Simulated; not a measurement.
# MgZn2O3: from a guess to a relaxed structure, part 2 of 3

The task: take a trial cell of MgZn2O3 to zero force and stress.

DFT PBE, scalar-relativistic, plane waves, PAW. Earlier steps stand in the parts before.

**4. Coarse relaxation**

Contents of input.yaml:

```yaml
crystal:
  lattice:
    - [3.75362079, 0.0, 0.0]
    - [-1.8768104, 3.25073096, 0.0]
    - [0.0, 0.0, 6.26005837]
  atoms:
    - { symbol: Mg, position: [0.0, 0.0, 0.0] }
    - { symbol: Zn, position: [0.33333333, 0.66666667, 0.29000986] }
    - { symbol: Zn, position: [0.33333333, 0.66666667, 0.70999014] }
    - { symbol: O, position: [0.66666667, 0.33333333, 0.0] }
    - { symbol: O, position: [0.0, 0.0, 0.5] }
    - { symbol: O, position: [0.33333333, 0.66666667, 0.0] }
basis:
  ecutwfc: 420
kpoints:
  mp_grid: { grid: [6, 6, 4] }
hamiltonian:
  xc: pbe
scf:
  occupations: { method: gaussian, width: 0.1 }
  lower_state_search: "off"
output:
  forces: true
  stress: true
  eigenvalues: true
relax:
  adjacent_minimum: "off"
  f_tol: 0.04
  max_steps: 70
  cell: { stress_tol: 0.4 }
```

Launch:

```sh
$ dft run input.yaml --threads 1 --pin off --max-ram 2560MiB --backend cpu --events-out ev --progress --plain --runs-dir out
```

Standard output:

```text
Warning: RAYON_NUM_THREADS=1 ignored (pool sized by the plan → 1); use --threads N
Engine: dft, x86_64-unknown-linux-gnu
Pseudopotentials: kind: paw
Pseudopotential: Mg, paw, valence charge 10, recommended cutoff 420 eV (normal), Mg.paw
Pseudopotential: Zn, paw, valence charge 12, recommended cutoff 420 eV (normal), Zn.paw
Pseudopotential: O, paw, valence charge 6, recommended cutoff 420 eV (normal), O.paw
Functional definition: PBE
  parameter kappa = 0.804
  parameter beta = 0.06672455060314922
  exchange = pbe_x(kappa = kappa, mu = beta*pi^2/3)
  correlation = pbe_c(beta = beta)
Crystal: 6 atoms, lattice volume = 76.385 Å³
Basis set: ecut = 420 eV, 1521 PW (Γ), exchange–correlation on 54×54×90 points (8 copies of the dense FFT grid, shifted against one another)
Bands: 32, of which v1, the nominal top of the filled ones, is band 26 counted from 1 (25 counted from 0)
Symmetry: 12 space group operations
Space group: P-6m2 (ITA 187), of the structure as read, at distance tolerance 4.2e-5 Å
k-points: 21 of 144 (time reversal used)
Non-local potential: Mg, projectors of the file, l = 0: 3, l = 1: 2, l = 2: 1
Non-local potential: Zn, projectors of the file, l = 0: 2, l = 1: 2, l = 2: 3, l = 3: 1
Non-local potential: O, projectors of the file, l = 0: 2, l = 1: 2, l = 2: 1
PAW form: soft (Blöchl's): semilocal exchange-correlation on the pseudo side does not see the compensation charge
PAW one-centre angular grid: Mg, 110 points (default); XC on 64 Gauss nodes
PAW one-centre angular grid: Zn, 590 points (default); XC on 64 Gauss nodes
PAW one-centre angular grid: O, 110 points (default); XC on 64 Gauss nodes
Initial density: superposition of atomic densities (neutral atoms: chi_scale 0, normalization atom), corrected by the library's trained network
Initial wavefunctions: pseudopotential atomic-orbital guess
Functional: x = pbe(κ = 0.804, μ = 0.2195149727645171), c = pbe(β = 0.06672455060314922)
SCF iter   1: F=—  HF=-10259.951088 eV  |F-HF|=—  |Δ(HF+E_count)|=         —  Δρ=9.69e-3  dr2=8.14e-2  ethr=1.77e-3  ⟨swp⟩=6.1  Hψ=2967  notcnv=0  defer=2
preconditioner: auto → LDOS  [insulator: Δε(μ)=0.101 eV  Ē_g=11.126 eV  σ=0.100 eV  W_gap=0.51  n_scr=22 (ndim 8)  ℏωp=28.2 eV  f_vac=0.038  D(μ)=3.44/eV (n_scr^D=34)  ε∞_Penn≈7.4  β→1.0]
SCF iter   2: F=—  HF=-10259.941153 eV  |F-HF|=—  |Δ(HF+E_count)|=   9.94e-3  Δρ=4.99e-3  dr2=1.65e-2  ethr=1.57e-4  ⟨swp⟩=2.1  Hψ=1031  notcnv=0  defer=17
SCF iter   3: F=—  HF=-10259.941771 eV  |F-HF|=—  |Δ(HF+E_count)|=   6.18e-4  Δρ=4.37e-3  dr2=1.33e-2  ethr=3.18e-5  ⟨swp⟩=2.1  Hψ=1019  notcnv=0  defer=18
SCF iter   4: F=—  HF=-10259.939891 eV  |F-HF|=—  |Δ(HF+E_count)|=   1.88e-3  Δρ=3.12e-3  dr2=6.94e-3  ethr=2.55e-5  ⟨swp⟩=2.0  Hψ=910  notcnv=0  defer=17
SCF iter   5: F=—  HF=-10259.938849 eV  |F-HF|=—  |Δ(HF+E_count)|=   1.04e-3  Δρ=1.91e-3  dr2=2.90e-3  ethr=1.33e-5  ⟨swp⟩=2.0  Hψ=1174  notcnv=0  defer=8
SCF iter   6: F=—  HF=-10259.938321 eV  |F-HF|=—  |Δ(HF+E_count)|=   5.27e-4  Δρ=4.73e-4  dr2=1.53e-4  ethr=5.58e-6  ⟨swp⟩=2.0  Hψ=746  notcnv=0  defer=8
SCF iter   7: F=—  HF=-10259.938311 eV  |F-HF|=—  |Δ(HF+E_count)|=   1.06e-5  Δρ=9.55e-5  dr2=4.16e-6  ethr=2.94e-7  ⟨swp⟩=2.0  Hψ=1019  notcnv=0  defer=8
SCF iter   8: F=—  HF=-10259.937958 eV  |F-HF|=—  |Δ(HF+E_count)|=   3.52e-4  Δρ=2.46e-5  dr2=3.04e-7  ethr=7.99e-9  ⟨swp⟩=2.0  Hψ=1194  notcnv=0  defer=8
SCF iter   9: F=-10259.937958 eV  HF=-10259.937958 eV  |F-HF|=1.22e-8  |Δ(HF+E_count)|=   5.38e-8  Δρ=5.59e-6  dr2=2.02e-8  ethr=1.92e-10  ⟨swp⟩=8.0  Hψ=2915  notcnv=0
SCF 1 converged in 9 iterations: F = -10259.937958 eV  dr2 = 2.02e-8
relax step   1: F+E_penalty+E_count = -10259.93795819 eV  Δ(F+E_penalty+E_count) = +0.000e0 eV  max|allowed force component| = 2.978e0 eV/Å  Δτ_max = 0.0000 Å  P = +3.871 GPa  Ω = 76.385 Å³  (9 SCF iters, dr2 threshold 1.00e-7 eV, accepted)
Crystal: 6 atoms, lattice volume = 74.859 Å³
Basis set: ecut = 420 eV, 1459 PW (Γ), exchange–correlation on 54×54×90 points (8 copies of the dense FFT grid, shifted against one another)
Initial density: handed on by an earlier stage of this run
Initial wavefunctions: those handed on with the density
iter 1 solved again at ethr=1.52e-3 eV; its pass at ethr=3.10e-3 eV (dr2=7.88e-1 eV) is discarded
SCF iter   1: F=—  HF=-10260.561203 eV  |F-HF|=—  |Δ(HF+E_count)|=         —  Δρ=2.80e-2  dr2=7.89e-1  ethr=1.52e-3  ⟨swp⟩=1.2  Hψ=3963  notcnv=0
preconditioner: auto → LDOS  [metal: Δε(μ)=0.077 eV  Ē_g=11.366 eV  σ=0.100 eV  W_gap=0.40  n_scr=22 (ndim 8)  ℏωp=28.5 eV  f_vac=0.031  D(μ)=2.05/eV (n_scr^D=22)  β→1.0]
SCF iter   2: F=—  HF=-10260.432143 eV  |F-HF|=—  |Δ(HF+E_count)|=   1.29e-1  Δρ=9.79e-3  dr2=6.34e-2  ethr=1.52e-3  ⟨swp⟩=3.0  Hψ=1309  notcnv=0
SCF iter   3: F=—  HF=-10260.411731 eV  |F-HF|=—  |Δ(HF+E_count)|=   2.04e-2  Δρ=3.76e-3  dr2=7.72e-3  ethr=1.22e-4  ⟨swp⟩=2.3  Hψ=1419  notcnv=0  defer=26
SCF iter   4: F=—  HF=-10260.411512 eV  |F-HF|=—  |Δ(HF+E_count)|=   2.18e-4  Δρ=2.40e-3  dr2=3.43e-3  ethr=1.48e-5  ⟨swp⟩=2.9  Hψ=1352  notcnv=0  defer=26
SCF iter   5: F=—  HF=-10260.409937 eV  |F-HF|=—  |Δ(HF+E_count)|=   1.58e-3  Δρ=3.36e-4  dr2=1.02e-4  ethr=6.59e-6  ⟨swp⟩=2.0  Hψ=992  notcnv=0  defer=26
SCF iter   6: F=—  HF=-10260.410245 eV  |F-HF|=—  |Δ(HF+E_count)|=   3.08e-4  Δρ=1.66e-4  dr2=2.23e-5  ethr=1.97e-7  ⟨swp⟩=2.8  Hψ=1125  notcnv=0  defer=26
SCF iter   7: F=—  HF=-10260.410244 eV  |F-HF|=—  |Δ(HF+E_count)|=   1.11e-6  Δρ=9.75e-5  dr2=7.63e-6  ethr=4.28e-8  ⟨swp⟩=2.1  Hψ=1091  notcnv=0  defer=26
SCF iter   8: F=—  HF=-10260.410243 eV  |F-HF|=—  |Δ(HF+E_count)|=   1.11e-6  Δρ=4.23e-5  dr2=1.42e-6  ethr=1.47e-8  ⟨swp⟩=2.0  Hψ=675  notcnv=0  defer=26
SCF iter   9: F=-10260.410242 eV  HF=-10260.410242 eV  |F-HF|=2.54e-8  |Δ(HF+E_count)|=   2.17e-7  Δρ=6.70e-6  dr2=2.93e-8  ethr=1.15e-9  ⟨swp⟩=10.0  Hψ=3533  notcnv=0
SCF 2 converged in 9 iterations: F = -10260.410242 eV  dr2 = 2.93e-8
relax step   2: F+E_penalty+E_count = -10260.41024229 eV  Δ(F+E_penalty+E_count) = -4.723e-1 eV  max|allowed force component| = 7.606e-1 eV/Å  Δτ_max = 0.1196 Å  P = +3.610 GPa  Ω = 74.859 Å³  energy of the carried Pulay correction = +5.110e-3 eV  (9 SCF iters, dr2 threshold 6.00e-7 eV, accepted)
Crystal: 6 atoms, lattice volume = 76.249 Å³
Basis set: ecut = 420 eV, 1485 PW (Γ), exchange–correlation on 54×54×90 points (8 copies of the dense FFT grid, shifted against one another)
iter 1 solved again at ethr=9.61e-5 eV; its pass at ethr=3.10e-3 eV (dr2=5.00e-2 eV) is discarded
SCF iter   1: F=—  HF=-10260.444617 eV  |F-HF|=—  |Δ(HF+E_count)|=         —  Δρ=6.32e-3  dr2=4.99e-2  ethr=9.61e-5  ⟨swp⟩=1.0  Hψ=3346  notcnv=0
preconditioner: auto → LDOS  [insulator: Δε(μ)=0.134 eV  Ē_g=11.223 eV  σ=0.100 eV  W_gap=0.61  n_scr=22 (ndim 8)  ℏωp=28.2 eV  f_vac=0.036  D(μ)=1.94/eV (n_scr^D=10)  ε∞_Penn≈7.3  β→1.0]
SCF iter   2: F=—  HF=-10260.439645 eV  |F-HF|=—  |Δ(HF+E_count)|=   4.97e-3  Δρ=2.14e-3  dr2=2.32e-3  ethr=9.60e-5  ⟨swp⟩=2.4  Hψ=1083  notcnv=0
SCF iter   3: F=—  HF=-10260.439775 eV  |F-HF|=—  |Δ(HF+E_count)|=   1.31e-4  Δρ=1.63e-3  dr2=1.17e-3  ethr=4.46e-6  ⟨swp⟩=3.3  Hψ=1338  notcnv=0
SCF iter   4: F=—  HF=-10260.439118 eV  |F-HF|=—  |Δ(HF+E_count)|=   6.57e-4  Δρ=2.20e-4  dr2=5.93e-5  ethr=2.24e-6  ⟨swp⟩=2.0  Hψ=1063  notcnv=0
SCF iter   5: F=—  HF=-10260.439409 eV  |F-HF|=—  |Δ(HF+E_count)|=   2.91e-4  Δρ=7.31e-5  dr2=3.79e-6  ethr=1.14e-7  ⟨swp⟩=2.1  Hψ=1062  notcnv=0
SCF iter   6: F=—  HF=-10260.439409 eV  |F-HF|=—  |Δ(HF+E_count)|=   1.32e-7  Δρ=4.26e-5  dr2=1.49e-6  ethr=1.15e-9  ⟨swp⟩=7.7  Hψ=3569  notcnv=0
SCF iter   7: F=-10260.439409 eV  HF=-10260.439409 eV  |F-HF|=2.12e-7  |Δ(HF+E_count)|=   2.14e-7  Δρ=1.72e-5  dr2=2.29e-7  ethr=1.15e-9  ⟨swp⟩=4.9  Hψ=2411  notcnv=0
SCF 3 converged in 7 iterations: F = -10260.439409 eV  dr2 = 2.29e-7
relax step   3: F+E_penalty+E_count = -10260.43940862 eV  Δ(F+E_penalty+E_count) = -2.917e-2 eV  max|allowed force component| = 3.109e-1 eV/Å  Δτ_max = 0.0131 Å  P = +1.322 GPa  Ω = 76.249 Å³  energy of the carried Pulay correction = +4.536e-4 eV  (7 SCF iters, dr2 threshold 6.00e-7 eV, accepted)
Crystal: 6 atoms, lattice volume = 76.380 Å³
Basis set: ecut = 420 eV, 1461 PW (Γ), exchange–correlation on 54×54×90 points (8 copies of the dense FFT grid, shifted against one another)
iter 1 solved again at ethr=3.07e-5 eV; its pass at ethr=3.10e-3 eV (dr2=1.60e-2 eV) is discarded
SCF iter   1: F=—  HF=-10260.451698 eV  |F-HF|=—  |Δ(HF+E_count)|=         —  Δρ=3.65e-3  dr2=1.58e-2  ethr=3.07e-5  ⟨swp⟩=1.7  Hψ=3374  notcnv=0
preconditioner: auto → LDOS  [insulator: Δε(μ)=0.139 eV  Ē_g=11.199 eV  σ=0.100 eV  W_gap=0.62  n_scr=22 (ndim 8)  ℏωp=28.2 eV  f_vac=0.034  D(μ)=1.85/eV (n_scr^D=10)  ε∞_Penn≈7.3  β→1.0]
SCF iter   2: F=—  HF=-10260.449902 eV  |F-HF|=—  |Δ(HF+E_count)|=   1.80e-3  Δρ=1.03e-3  dr2=5.84e-4  ethr=3.05e-5  ⟨swp⟩=2.3  Hψ=1055  notcnv=0
SCF iter   3: F=—  HF=-10260.450084 eV  |F-HF|=—  |Δ(HF+E_count)|=   1.83e-4  Δρ=2.67e-4  dr2=6.80e-5  ethr=1.12e-6  ⟨swp⟩=2.0  Hψ=1182  notcnv=0
SCF iter   4: F=—  HF=-10260.450079 eV  |F-HF|=—  |Δ(HF+E_count)|=   5.82e-6  Δρ=1.32e-4  dr2=1.24e-5  ethr=1.31e-7  ⟨swp⟩=2.0  Hψ=942  notcnv=0
SCF iter   5: F=—  HF=-10260.450077 eV  |F-HF|=—  |Δ(HF+E_count)|=   1.62e-6  Δρ=9.67e-5  dr2=5.52e-6  ethr=2.38e-8  ⟨swp⟩=2.0  Hψ=1042  notcnv=0
SCF iter   6: F=—  HF=-10260.450076 eV  |F-HF|=—  |Δ(HF+E_count)|=   1.37e-6  Δρ=4.51e-5  dr2=1.39e-6  ethr=1.06e-8  ⟨swp⟩=2.0  Hψ=925  notcnv=0
SCF iter   7: F=-10260.450075 eV  HF=-10260.450075 eV  |F-HF|=9.70e-8  |Δ(HF+E_count)|=   2.62e-7  Δρ=1.14e-5  dr2=9.28e-8  ethr=1.15e-9  ⟨swp⟩=5.8  Hψ=2899  notcnv=0
SCF 4 converged in 7 iterations: F = -10260.450075 eV  dr2 = 9.28e-8
relax step   4: F+E_penalty+E_count = -10260.45007526 eV  Δ(F+E_penalty+E_count) = -1.067e-2 eV  max|allowed force component| = 8.263e-2 eV/Å  Δτ_max = 0.0082 Å  P = +0.857 GPa  Ω = 76.380 Å³  energy of the carried Pulay correction = +1.709e-5 eV  (7 SCF iters, dr2 threshold 6.00e-7 eV, accepted)
Crystal: 6 atoms, lattice volume = 76.977 Å³
Basis set: ecut = 420 eV, 1473 PW (Γ), exchange–correlation on 54×54×90 points (8 copies of the dense FFT grid, shifted against one another)
iter 1 solved again at ethr=7.53e-6 eV; its pass at ethr=3.10e-3 eV (dr2=3.91e-3 eV) is discarded
SCF iter   1: F=—  HF=-10260.450269 eV  |F-HF|=—  |Δ(HF+E_count)|=         —  Δρ=1.80e-3  dr2=3.90e-3  ethr=7.53e-6  ⟨swp⟩=2.0  Hψ=3028  notcnv=0
preconditioner: auto → LDOS  [insulator: Δε(μ)=0.152 eV  Ē_g=11.147 eV  σ=0.100 eV  W_gap=0.66  n_scr=22 (ndim 8)  ℏωp=28.1 eV  f_vac=0.035  D(μ)=1.95/eV (n_scr^D=10)  ε∞_Penn≈7.3  β→1.0]
SCF iter   2: F=—  HF=-10260.449920 eV  |F-HF|=—  |Δ(HF+E_count)|=   3.48e-4  Δρ=6.50e-4  dr2=1.57e-4  ethr=7.49e-6  ⟨swp⟩=2.2  Hψ=1141  notcnv=0
SCF iter   3: F=—  HF=-10260.450165 eV  |F-HF|=—  |Δ(HF+E_count)|=   2.44e-4  Δρ=5.55e-4  dr2=1.38e-4  ethr=3.02e-7  ⟨swp⟩=3.0  Hψ=1302  notcnv=0
SCF iter   4: F=—  HF=-10260.450088 eV  |F-HF|=—  |Δ(HF+E_count)|=   7.63e-5  Δρ=1.14e-4  dr2=7.61e-6  ethr=2.65e-7  ⟨swp⟩=2.0  Hψ=1038  notcnv=0
SCF iter   5: F=—  HF=-10260.450087 eV  |F-HF|=—  |Δ(HF+E_count)|=   1.88e-6  Δρ=2.72e-5  dr2=6.29e-7  ethr=1.46e-8  ⟨swp⟩=2.0  Hψ=1017  notcnv=0
SCF iter   6: F=-10260.450086 eV  HF=-10260.450086 eV  |F-HF|=1.15e-7  |Δ(HF+E_count)|=   5.06e-8  Δρ=1.28e-5  dr2=1.34e-7  ethr=1.15e-9  ⟨swp⟩=5.7  Hψ=2935  notcnv=0
SCF 5 converged in 6 iterations: F = -10260.450086 eV  dr2 = 1.34e-7
relax step   5: F+E_penalty+E_count = -10260.45008635 eV  Δ(F+E_penalty+E_count) = -1.110e-5 eV  max|allowed force component| = 1.411e-2 eV/Å  Δτ_max = 0.0021 Å  P = -0.022 GPa  Ω = 76.977 Å³  energy of the carried Pulay correction = -1.953e-3 eV  (6 SCF iters, dr2 threshold 6.00e-7 eV, accepted)
Initial wavefunctions: pseudopotential atomic-orbital guess (no wavefunctions were taken with the density)
iter 1 solved again at ethr=1.63e-7 eV; its pass at ethr=3.10e-3 eV (dr2=8.46e-5 eV) is discarded
SCF iter   1: F=—  HF=-10260.452835 eV  |F-HF|=—  |Δ(HF+E_count)|=         —  Δρ=4.05e-4  dr2=8.73e-6  ethr=1.63e-7  ⟨swp⟩=2.9  Hψ=4470  notcnv=0
preconditioner: auto → LDOS  [insulator: Δε(μ)=0.167 eV  Ē_g=11.153 eV  σ=0.100 eV  W_gap=0.73  n_scr=22 (ndim 8)  ℏωp=28.1 eV  f_vac=0.035  D(μ)=2.11/eV (n_scr^D=22)  ε∞_Penn≈7.3  β→1.0]
SCF iter   2: F=—  HF=-10260.454276 eV  |F-HF|=—  |Δ(HF+E_count)|=   1.44e-3  Δρ=7.57e-5  dr2=3.63e-6  ethr=1.68e-8  ⟨swp⟩=2.0  Hψ=1184  notcnv=0
SCF iter   3: F=—  HF=-10260.454279 eV  |F-HF|=—  |Δ(HF+E_count)|=   2.91e-6  Δρ=2.19e-5  dr2=1.78e-7  ethr=6.99e-9  ⟨swp⟩=2.0  Hψ=1116  notcnv=0
SCF iter   4: F=—  HF=-10260.454280 eV  |F-HF|=—  |Δ(HF+E_count)|=   5.50e-7  Δρ=1.89e-5  dr2=1.58e-7  ethr=3.42e-10  ⟨swp⟩=2.0  Hψ=1072  notcnv=0
SCF iter   5: F=—  HF=-10260.454280 eV  |F-HF|=—  |Δ(HF+E_count)|=   7.66e-8  Δρ=2.73e-6  dr2=5.65e-9  ethr=3.03e-10  ⟨swp⟩=2.0  Hψ=1018  notcnv=0
SCF iter   6: F=-10260.454280 eV  HF=-10260.454280 eV  |F-HF|=1.22e-9  |Δ(HF+E_count)|=  5.35e-10  Δρ=1.27e-6  dr2=1.46e-9  ethr=7.38e-12  ⟨swp⟩=4.2  Hψ=2375  notcnv=0
SCF 6 converged in 6 iterations: F = -10260.454280 eV  dr2 = 1.46e-9
relax step   6: F+E_penalty+E_count = -10260.45427965 eV  Δ(F+E_penalty+E_count) = -4.193e-3 eV  max|allowed force component| = 1.239e-2 eV/Å  Δτ_max = 0.0000 Å  P = +0.053 GPa  Ω = 76.977 Å³  stress off target by 1.29e-1 GPa  SCF on the basis re-selected at this cell (its energy is not comparable with the rows above)  (6 SCF iters)
basis re-selected at this cell: Δ(F+E_penalty+E_count) = -4.193e-3 eV, ΔP = +0.075 GPa vs the last step (what re-selecting the basis moved, of the pressure what is left beyond the Pulay correction that the steps carried, after the strain that the cell walked since its last selection, with what the two solves' SCF thresholds leave and, on support functions, any second-order correction that the steps lacked; it is no measure of the basis error at this ecutwfc). This SCF's stress stands 1.29e-1 GPa from its target on what of the cell is left free (relax.cell.stress_tol is 4.00e-1 GPa) and its largest allowed force component is 1.24e-2 eV/Å (relax.f_tol is 4.00e-2 eV/Å): within both
SCF converged after 6 iterations
Free energy (F): -10260.454280 eV
Harris-Foulkes:  -10260.454280 eV  (|F-HF|=1.22e-9)
Internal energy: -10260.443740 eV  (E = F + TS)
E sigma→0 (E₀):  -10260.449010 eV
Entropy (-TS):   -0.010540 eV (-1.757 meV/atom)
Fermi energy:    7.445797 eV
--- Per-component energies (eV) ---
  E_band       = -328.559927
  E_kinetic    = 856.620852
  E_local      = -6071.500543  (includes V_loc(G=0)·N_el)
  E_nonlocal   = 1472.211511
  E_hartree    = 2383.507147
  E_xc         = -521.794760
  E_vxc        = -419.854292  (∫ρ·V_xc dr)
  E_paw        = -4423.942366  (= ΣΔE_a)
  E_vpaw       = -933.058064  (= ΣTr[D̂ρ^β])
  E_aug_tail   = 0.006210  (compensation charges beyond the density's cutoff)
  E_ewald      = -3955.551791
  E_smearing   = -0.010540  (= −TS)
  E_closure    = 0.000000  (closes the sum)
  Σ components = -10260.454280   (vs F -10260.454280, Δ=0.00e0)
--- Forces (eV/Å), atoms counted from 1 ---
  atom   1  Mg     0.00000000     0.00000000    -0.00000000
  atom   2  Zn    -0.00000000    -0.00000000     0.01238918
  atom   3  Zn    -0.00000000    -0.00000000    -0.01238918
  atom   4  O      0.00000000     0.00000000    -0.00000000
  atom   5  O     -0.00000000    -0.00000000     0.00000000
  atom   6  O     -0.00000000    -0.00000000     0.00000000
  max |Σ_I F_I| component: 2.75e-16 eV/Å
--- Stress (GPa, compression-positive) ---
        0.129180       0.000000       0.000000
        0.000000       0.129180       0.000000
        0.000000       0.000000      -0.098915
  P = ⅓ Tr σ = 0.0531 GPa (0.531 kbar)
--- Band table (eV; the first three rows and the last of 21) ---
  k-point 0: bands = ["-67.7375", "-34.6252", "-34.4283", "-34.4283", "-12.3481", "-10.1946", "-8.3835", "-0.5958", "-0.2273", "-0.2273", "-0.1039", "0.1625", "0.1625", "0.3818", "0.3818", "0.6072", "0.6072", "0.7523", "2.8190", "2.8190", "4.0571", "4.8671", "4.9000", "4.9000", "6.1235", "6.1235", "6.1876", "10.4635", "11.6090", "14.5088", "14.5088", "15.8205"]
  k-point 1: bands = ["-67.7375", "-34.6252", "-34.4283", "-34.4283", "-12.3395", "-10.2041", "-8.3821", "-1.1212", "-0.1489", "-0.1489", "0.1693", "0.1693", "0.3759", "0.3759", "0.3946", "0.4723", "0.4723", "0.9735", "2.9057", "2.9057", "3.7683", "4.8880", "4.8880", "5.1403", "6.1105", "6.1105", "6.2572", "9.5197", "12.5036", "14.0893", "14.0893", "15.9580"]
  k-point 2: bands = ["-67.7375", "-34.6252", "-34.4283", "-34.4283", "-12.3308", "-10.2136", "-8.3806", "-1.3922", "-0.0221", "-0.0221", "0.1839", "0.1839", "0.2858", "0.2858", "0.3697", "0.3697", "0.5490", "1.3019", "2.9897", "2.9897", "3.5601", "4.8750", "4.8750", "5.2837", "6.0972", "6.0972", "6.4314", "8.7969", "13.4358", "13.8133", "13.8133", "14.7390"]
  k-point 20: bands = ["-67.7373", "-34.6247", "-34.4326", "-34.4322", "-11.5835", "-10.0341", "-9.4382", "-1.3827", "-0.2110", "-0.1522", "0.0609", "0.2954", "0.3429", "0.3954", "0.4134", "0.4440", "0.9009", "1.7351", "1.7635", "3.1634", "3.3982", "4.2140", "4.3804", "5.2353", "5.5467", "7.8702", "9.0805", "9.7289", "9.8145", "11.9234", "12.2957", "12.3287"]
--- Relaxed structure (5 steps of the walk, 5 accepted, 1 SCFs on fresh bases) ---
  F+E_penalty+E_count = -10260.45427965 eV   max|allowed force component| = 1.239e-2 eV/Å   (the final SCF, on the basis selected at the relaxed cell)
  cell:  # Å, volume = 76.9770 Å³
    - [3.826133061387921, 2.9425176881090177e-9, 0.0]
    - [-1.9130665332422554, 3.313528427950206, 0.0]
    - [0.0, 0.0, 6.071700645733751]
  atoms:
    - { symbol: Mg, position: [-6.167905696957429e-17, 1.9531701504668785e-17, -4.6184965417417956e-20] }
    - { symbol: Zn, position: [0.33333333333333326, 0.6666666666666667, 0.31284085644276455] }
    - { symbol: Zn, position: [0.33333333333333326, 0.6666666666666667, 0.6871591435572354] }
    - { symbol: O, position: [0.6666666666666666, 0.3333333333333333, -4.6184965417417956e-20] }
    - { symbol: O, position: [-6.167905696957429e-17, 1.9531701504668785e-17, 0.5] }
    - { symbol: O, position: [0.33333333333333326, 0.6666666666666667, -4.6184965417417956e-20] }
```

Run time: 35 s. Hardware: 1 thread of AMD EPYC 7R43 (Zen 3), shared host; peak memory 0.4 GiB.

The steps of the relaxation:

| step | energy from step 1 (eV/cell) | largest force component (eV/Å) | pressure (GPa) | volume (Å³) |
| --- | --- | --- | --- | --- |
| 1 | 0.0000 | 2.9777 | 3.87 | 76.39 |
| 2 | -0.4723 | 0.7606 | 3.61 | 74.86 |
| 3 | -0.5015 | 0.3109 | 1.32 | 76.25 |
| 4 | -0.5121 | 0.0826 | 0.86 | 76.38 |
| 5 | -0.5121 | 0.0141 | -0.02 | 76.98 |
| 6 | -0.5163 | 0.0124 | 0.05 | 76.98 |

Step 1 is the start. Step 6 repeats the geometry before it on a plane-wave basis chosen anew for that cell, so its energy need not be comparable with the rows above.

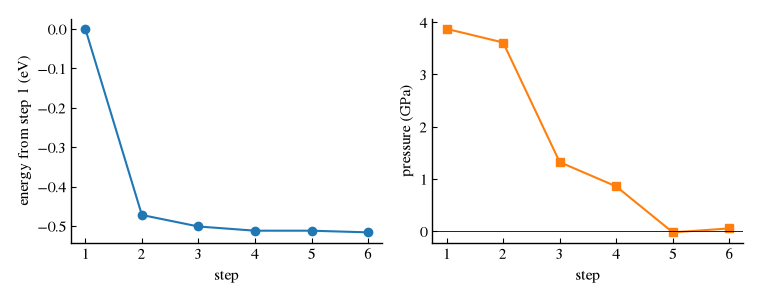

Energy and pressure along the relaxation.

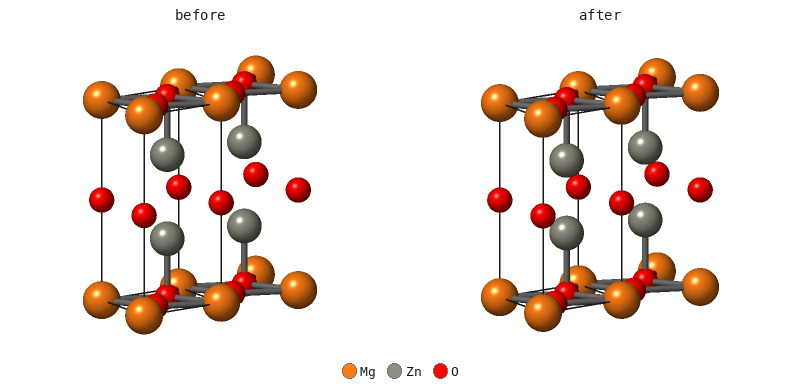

Before and after, at one scale.

|  | before | after | change |
| --- | --- | --- | --- |
| a (Å) | 3.754 | 3.826 | +1.9 % |
| b (Å) | 3.754 | 3.826 | +1.9 % |
| c (Å) | 6.260 | 6.072 | -3.0 % |
| volume (Å³/atom) | 12.73 | 12.83 | +0.8 % |
| shortest distance (Å) | 1.815 | 1.899 | +4.6 % |
| space group (0.01 Å) | P-6m2 | P-6m2 | same |

Forces and stress were held to the start's 12 operations: a distortion of lower symmetry was not tested.

(Part 2 of 3 ends here.)
